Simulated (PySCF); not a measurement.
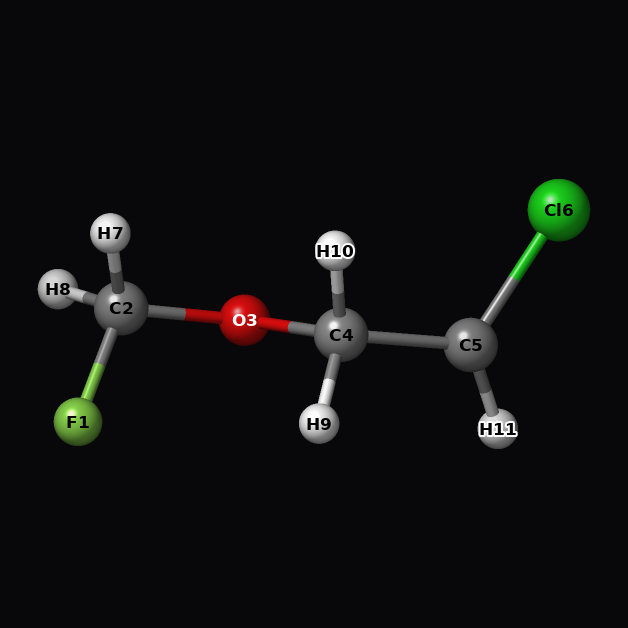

Charge 0, doublet. The geometry was computed by an optimisation with GFN2-xTB. No frequency run is at hand to confirm it as a minimum. Properties computed with UKS B3LYP, pcH-1 on C Cl F H O, non-relativistic (PySCF 2.14.0).

Give the isotropic hyperfine couplings (Fermi-contact term alone) of F1, C2, O3, C4, C5, Cl6, H7, H8, H9, H10, H11.

```
atom  isotope  a_iso (MHz)
  F1      19F         −0.4
  C2      13C          2.4
  O3      17O        −68.4
  C4      13C         −5.1
  C5      13C        133.5
 Cl6     35Cl          8.0
  H7       1H         −0.9
  H8       1H          5.7
  H9       1H         31.0
 H10       1H          6.4
 H11       1H        −55.8
```

The PySCF run behind this (11 atoms in its input) needed 42 s of wall time on one thread (processor not recorded).
